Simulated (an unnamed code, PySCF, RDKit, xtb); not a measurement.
# Al2NH4O−: from the formula to a structure

Given the formula Al2NH4O− (charge -1) and nothing else, which arrangement of the atoms is the most stable in the gas at 298.15 K, and what are its properties?

The funnel: GFN2-xTB relaxations, single points with a density functional, relaxations at B3LYP-D3(BJ)/def2-SVPD, harmonic vibrations, and a last energy at a higher level. All values are calculated.

7 further runs of the same task are left out: 7 set aside as unsound or not needed.

## 1. Drawing up candidates

A program enumerates the bonding patterns with one Lewis structure each (two rings at most, one unusual centre or charged pair), with their diastereomers. O–O, O–halogen and N–halogen bonds and N–N–N chains are not drawn. That gives 96 candidates, of which 1 could not be built in three dimensions.

c003 [NH-][O+]1[AlH][AlH2-]1; c016 [NH2][AlH2-][O][Al] (triplet); c023 [Al][NH][O][AlH3-]; c081 [NH2+]1[Al@@H-]2[O][Al@H-]12; c094 [NH-][O][AlH2-][AlH+]; c095 [O-][Al@@H-]1[NH2+][AlH]1; c099 [N-]1[OH+][AlH][AlH2-]1; c105 [NH2][Al@H-]([O-])[AlH+]; c110 [N-]1[AlH][OH+][AlH2-]1; c123 [NH-][AlH][O][AlH2]; c127 [NH]1[Al@H-]2[OH+][Al@H-]12; c145 [O-][AlH2-][NH2+][Al] (triplet); c151 [AlH2][N-][O][AlH2]; c156 O[NH][AlH2-][Al] (triplet); c166 [AlH3-][N@]1[O][AlH]1; c171 [NH2][Al@H-]([OH])[Al] (triplet); c172 [OH][AlH2-][NH][Al] (triplet); c173 [O-][NH][AlH][AlH2]; c179 [NH]1[O][AlH][AlH2-]1; c180 [NH-][Al+][AlH2-][OH]; c198 [O-][AlH][NH][AlH2]; c207 [AlH3-][Al]1[NH][O]1; c219 [NH2][Al@H-]([OH])[Al]; c224 [OH+]1[N@]2[AlH2-][Al@H-]12; c239 [NH2+]1[Al@H-]2[O][Al@H-]12; c269 O[N-][AlH2-][AlH+]; c273 [OH][Al]1[NH][AlH2-]1; c291 [O-][N@H+]([Al])[AlH3-]; c300 [OH2+][Al@@H-]1[N-][AlH]1; c302 O[N@]1[AlH][AlH2-]1; c311 [O]1[N@H+]2[AlH2-][Al@H-]12; c316 [O-][Al+][NH][AlH3-]; c322 O[N-][Al+][AlH3-]; c327 [NH2][Al]1[O][AlH2-]1; c364 [OH][AlH2-][N-][AlH+]; c367 [AlH2][Al@@H-]1[NH][O]1; c368 [O-][N]([AlH2])[AlH2]; c376 [Al][O][NH][AlH3-]; c380 [AlH3-][O+]1[N-][AlH]1; c388 [NH-][O][AlH][AlH2]; and 55 more.

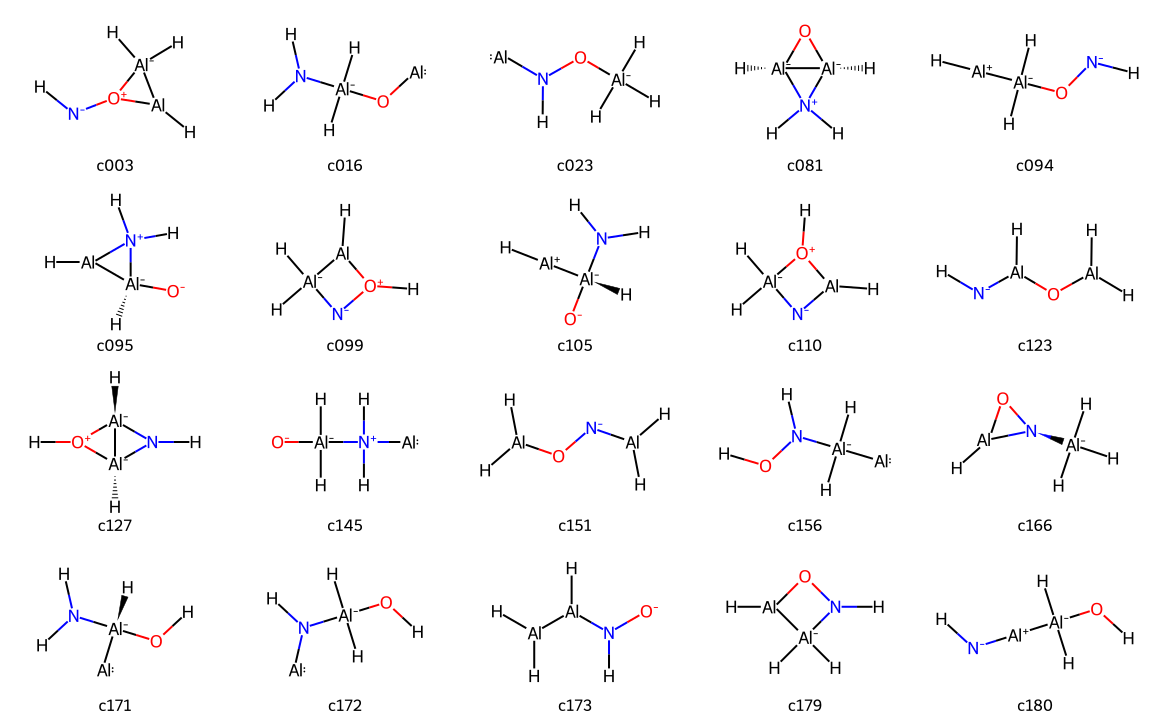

Structural formulas of the candidates (the first 20).

Candidates are built by distance geometry, with a force field where one applies, in up to four conformers (letters a to d). 10 starts with atoms placed at random are added, to find patterns that the rules miss.

## 2. First filter: tight binding

All 143 starts are relaxed the same way. One of them, c380a (enumerated, embedded by distance geometry and UFF), in full:

File start.xyz:

```xyz
8
c380a
Al    -1.310771    -0.551485     1.307736
Al    -2.020243    -1.679551    -1.247847
N     -1.341911     0.063874    -1.124694
O     -2.268097    -0.259779    -0.208894
H      0.213889    -0.853894     1.007531
H     -1.371655     0.702449     2.268359
H     -1.941348    -1.809689     2.102986
H     -1.783710    -3.216832    -1.279277
```

Started as:

```bash
xtb start.xyz --gfn 2 --opt --chrg -1
```

What it wrote, cut to the lines that bear on the results:

```text
* xtb version 6.7.1
[...]
          :  # basis functions                  32          :
[...]
          :  # electrons                        22          :
[...]
          :  Hamiltonian                  GFN2-xTB          :
[...]
          :  net charge                         -1          :
          :  unpaired electrons                  0          :
[...]
   *** convergence criteria satisfied after 27 iterations ***
[...]
   *** GEOMETRY OPTIMIZATION CONVERGED AFTER 29 ITERATIONS ***
[...]
   *** convergence criteria satisfied after 3 iterations ***
[...]
         ::                     SUMMARY                     ::
         :::::::::::::::::::::::::::::::::::::::::::::::::::::
         :: total energy             -11.399059987182 Eh    ::
         :: gradient norm              0.000627169450 Eh/a0 ::
         :: HOMO-LUMO gap              1.380113702548 eV    ::
         ::.................................................::
         :: SCC energy               -11.460430945939 Eh    ::
         :: -> isotropic ES            0.191370026274 Eh    ::
         :: -> anisotropic ES          0.006698654862 Eh    ::
         :: -> anisotropic XC          0.004136902376 Eh    ::
         :: -> dispersion             -0.007206975250 Eh    ::
         :: repulsion energy           0.061370958757 Eh    ::
         :: add. restraining           0.000000000000 Eh    ::
         :: total charge              -1.000000000000 e     ::
         :::::::::::::::::::::::::::::::::::::::::::::::::::::
[...]
        11        2.0000           -0.1768305              -4.8118 (HOMO)
        12                         -0.1261123              -3.4317 (LUMO)
[...]
          | TOTAL ENERGY              -11.399059987182 Eh   |
          | GRADIENT NORM               0.000627169450 Eh/α |
          | HOMO-LUMO GAP               1.380113702548 eV   |
           -------------------------------------------------
[...]
```

## 3. The minima found

138 of the 143 relaxations converged; 60 ended on a minimum already found. 78 distinct structures remain, the lowest 22 here:

```csv
label,start,SMILES after,spin,energy (kcal/mol),note
c212,random and drawn,[NH]1[AlH][O][AlH2]1 ‡,singlet,0.0,
c832a,drawn,[NH-][Al+][O][AlH3-],singlet,11.3,
c198b,drawn,[O][Al]1[NH][AlH3]1 ‡,singlet,18.1,bonds changed
c123b,drawn,[NH-][AlH][O][AlH2],singlet,21.5,
c904b,drawn,[NH2][AlH2-][O][Al],singlet,24.0,
c123a,drawn,[NH-][AlH][O][AlH2],singlet,24.8,
c110a,drawn and random,[OH][AlH]1[N][AlH2]1 ‡,singlet,31.9,bonds changed
c364a,drawn,[OH][AlH][N-][AlH2],singlet,32.6,bonds changed
c509a,drawn and random,[N]1[AlH2][O][AlH2]1 ‡,singlet,34.9,bonds changed
c984a,drawn and random,[NH2][Al]1[O][AlH2-]1,singlet,40.7,bonds changed
c105a,drawn,[NH2][Al@@H-]1[O][AlH]1,singlet,46.2,bonds changed
c273a,drawn,[OH][Al]1[NH][AlH2-]1,singlet,46.5,
c785a,drawn,[NH2][AlH2][Al][O] ‡,singlet,48.3,bonds changed
c306,random and drawn,[OH][AlH2-][NH][Al],singlet,54.4,
c851a,drawn and random,[OH][Al@@H-]1[NH][AlH]1,singlet,56.7,bonds changed
c095a,drawn,[NH2][AlH][AlH][O] ‡,singlet,61.5,bonds changed
c950b,drawn,[NH2][AlH][AlH][O] ‡,singlet,62.1,
c950a,drawn,[NH2][AlH][AlH][O] ‡,singlet,63.0,
c633a,drawn,[NH-][Al+][AlH2-][OH],singlet,69.9,bonds changed
c843a,drawn,[NH2][Al]([O])[AlH2] ‡,singlet,71.2,
c802a,drawn,[NH2][Al][AlH2][O] ‡,singlet,71.7,bonds changed
c874b,drawn,[NH][AlH2][O][AlH] ‡,singlet,72.6,bonds changed
```

‡ marks the bonded skeleton alone, with all bonds drawn single: no Lewis structure was assigned that passes a check against the bond lengths.

GFN2-xTB has no spin polarisation, so it can't rank spin states and is rough for open shells.

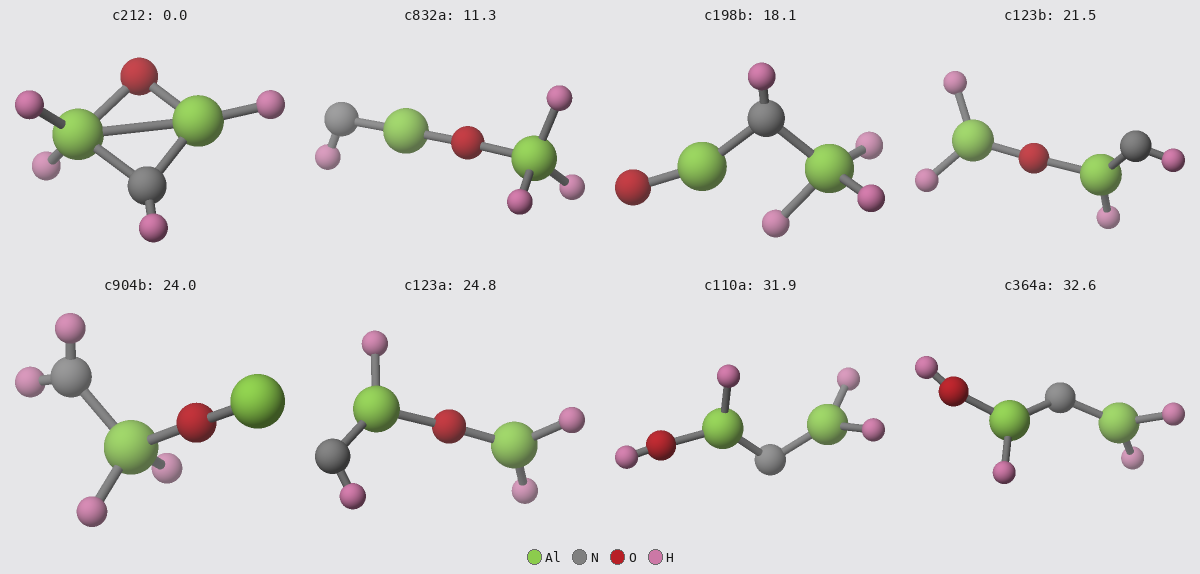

The 8 lowest minima that did not fall apart, with their GFN2-xTB energies in kcal/mol.

## 4. Single points on the low minima

A choice of the minima (the low ones first, few conformers of a pattern, up to a cap) and the lowest that fell apart get a single point at r2SCAN-D4/def2-SVPD on the tight-binding geometry, and one at HF/STO-3G for comparison. The lowest singlets are also tried as triplets at the same geometry (label ending in t). The first, c212:

File input.yaml:

```yaml
basis:
  gaussian:
    orbitals: def2-SVPD
crystal:
  periodic: [false, false, false]
  atoms:
    - {symbol: Al, position_ang: [-0.068949, 1.470900, 0.243604]}
    - {symbol: Al, position_ang: [0.382516, -0.899238, -0.478734]}
    - {symbol: "N", position_ang: [1.031588, 0.857546, -1.048414]}
    - {symbol: O, position_ang: [-0.635405, -0.033925, 0.738421]}
    - {symbol: H, position_ang: [-0.514633, -1.638223, -1.554470]}
    - {symbol: H, position_ang: [1.481420, -1.795781, 0.227716]}
    - {symbol: H, position_ang: [1.669204, 1.266952, -1.724770]}
    - {symbol: H, position_ang: [-0.464191, 2.846239, 0.818777]}
hamiltonian:
  xc: r2scan
  dispersion: d4
scf:
  lower_state_search: off
output: {orbitals: {seedname: orbitals}}
total_charge: -1
```

Started as:

```bash
dft run input.yaml --threads 2 --pin off --max-ram 4350MiB --events-out events.jsonl --progress --plain --runs-dir runs
```

What it wrote, cut to the lines that bear on the results:

```text
Warning: RAYON_NUM_THREADS=2 ignored (pool sized by the plan → 2); use --threads N
Functional definition: r2SCAN
  name "r2SCAN"
[...]
1074 factors; their error is unknown
[...]
mean field -16790.95705771 eV, -617.0562905515 hartree, gradient 1.3e-6 eV, S^2 0.000000; 0 other end points of the search recorded, 0 dependent functions left out
reference -16790.95707706 eV, -617.0562912625 hartree; 23, 23 occupied and 100, 100 virtual orbitals, 1074 factors
Total energy: -16791.00496902 eV, -617.0580512595 hartree
Checks for a lower state left out: stability, starts, cluster_reference, orbital_swaps, neighbouring_geometries, increment
```

Run time: 1.1 s. Hardware: 2 threads of Intel Xeon 6975P-C (Granite Rapids), shared host.

Relative energies in kcal/mol, each column from its lowest structure that stays in one piece:

```csv
label,SMILES,spin,GFN2-xTB,HF/STO-3G,r2SCAN-D4/def2-SVPD
c212,[NH]1[AlH][O][AlH2]1 ‡,singlet,0.0,0.0,0.0
c904b,[NH2][AlH2-][O][Al],singlet,24.0,28.5,11.7
c198b,[O][Al]1[NH][AlH3]1 ‡,singlet,18.1,77.3,35.3
c123b,[NH-][AlH][O][AlH2],singlet,21.5,76.8,43.1
c123a,[NH-][AlH][O][AlH2],singlet,24.8,79.2,45.0
c832a,[NH-][Al+][O][AlH3-],singlet,11.3,75.1,45.9
c904bt,[NH2][AlH2-][O][Al],triplet,–,–,75.6
c212t,[NH]1[AlH][O][AlH2]1 ‡,triplet,–,–,92.5
c428a,[H].[NH3].[O][Al][Al] ‡,singlet,138.9,236.6,107.1
c198bt,[O][Al]1[NH][AlH3]1 ‡,triplet,–,–,119.0
```

‡ marks the bonded skeleton alone, with all bonds drawn single: no Lewis structure was assigned that passes a check against the bond lengths.

## 5. Patterns that tight binding lost

Some ordinary bonding patterns rearranged or fell apart under GFN2-xTB. Their starts are relaxed at r2SCAN-D4/def2-SVPD instead (label ending in r). The first, c166ar:

File input.yaml:

```yaml
crystal:
  periodic: [false, false, false]
  atoms:
    - {symbol: Al, position_ang: [0.186311, -2.328342, 0.572771]}
    - {symbol: Al, position_ang: [1.196424, -0.974672, -1.947442]}
    - {symbol: "N", position_ang: [0.031494, -0.798641, -0.534789]}
    - {symbol: O, position_ang: [-0.489515, -1.190846, -1.755961]}
    - {symbol: H, position_ang: [1.664020, -2.402195, 1.157015]}
    - {symbol: H, position_ang: [-0.837552, -2.242251, 1.748690]}
    - {symbol: H, position_ang: [-0.093355, -3.647051, -0.258424]}
    - {symbol: H, position_ang: [2.507261, -0.303691, -2.578215]}
basis:
  gaussian:
    orbitals: def2-SVPD
total_charge: -1
hamiltonian:
  xc: {name: r2SCAN}
  dispersion: d4
scf:
  lower_state_search: off
relax:
  f_tol: 0.01
output: {orbitals: {seedname: orbitals}}
```

Started as:

```bash
dft run input.yaml --threads 2 --pin off --max-ram 4350MiB --events-out events.jsonl --progress --plain --runs-dir runs
```

What it wrote, cut to the lines that bear on the results:

```text
Warning: RAYON_NUM_THREADS=2 ignored (pool sized by the plan → 2); use --threads N
[...]
[... 2 set-up lines as earlier in the session ...]
[...]
1074 factors; their error is unknown
[...]
mean field -16784.43926006 eV, -616.8167659055 hartree, gradient 4.8e-6 eV, S^2 0.000000; 0 other end points of the search recorded, 0 dependent functions left out
[...]
reference -16784.43928253 eV, -616.8167667316 hartree; 23, 23 occupied and 100, 100 virtual orbitals, 1074 factors
[...]
Atom 4 at     1.434975    -2.314281     1.789129 Å, force    -0.000138    -0.000560    -0.001191 eV/Å
Atom 5 at    -1.136784    -2.748330     1.028387 Å, force     0.001249    -0.001557    -0.002008 eV/Å
Atom 6 at     0.886490    -2.924510    -0.899838 Å, force     0.001897    -0.000335    -0.002623 eV/Å
Atom 7 at     1.969857    -1.327579    -2.927460 Å, force    -0.000588     0.002066    -0.001351 eV/Å
Dipole moment:     0.268980    -0.163374    -0.309892 e Å
Checks for a lower state left out: stability, starts, cluster_reference, orbital_swaps, neighbouring_geometries, increment
```

Run time: 23 s. Hardware: 2 threads of Intel Xeon 6975P-C (Granite Rapids), shared host.

Energies at r2SCAN-D4/def2-SVPD after that relaxation, from the lowest structure of the screen (which was not relaxed at this level):

```csv
label,SMILES,spin,energy (kcal/mol)
c166ar,[O][AlH]1[H][AlH2][N]1 ‡,singlet,98.0
c368ar,[O][N]1[AlH2][AlH2]1 ‡,singlet,119.2
```

‡ marks the bonded skeleton alone, with all bonds drawn single: no Lewis structure was assigned that passes a check against the bond lengths.

(Part 1 of 3 ends here.)
